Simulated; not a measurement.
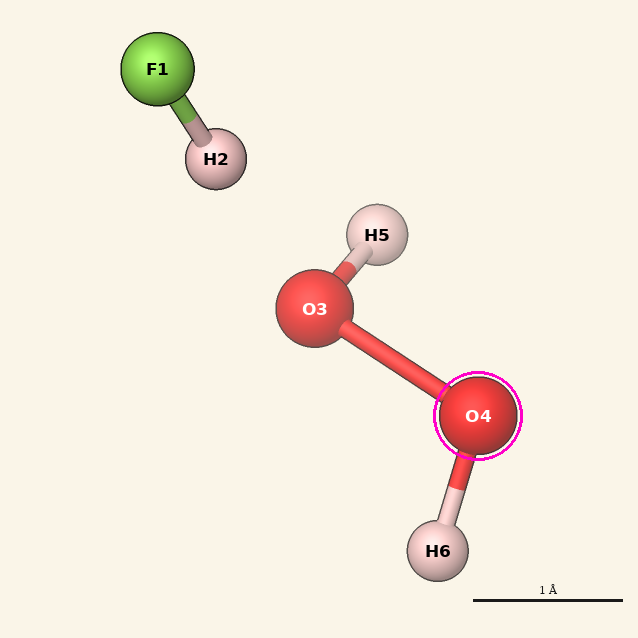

Orthographic view. Depth is shown by fading: the farther an atom, the more it takes the colour of the background. The computed structure is the end point of a PBE0-D4/def2-TZVP optimisation.

> Name the neighbours of the circled atom.

The circled atom is O4; it is bonded to O3, H6.

> Which atom is nearest the viewer?

F1, 1.3 Å in front of the mean position.

> Which two atoms are farthest apart in space?

F1 and H6, 4.03 Å.

> Which atom is farthest from the viewer?

H5, 1.3 Å behind the mean position.

Time and hardware: the PBE0-D4/def2-TZVP relaxation behind this (6 atoms in its input) took 14 s (wall time) on 2 threads of Arm Neoverse V1. The host was shared, so the time is rough. The program was a development build.
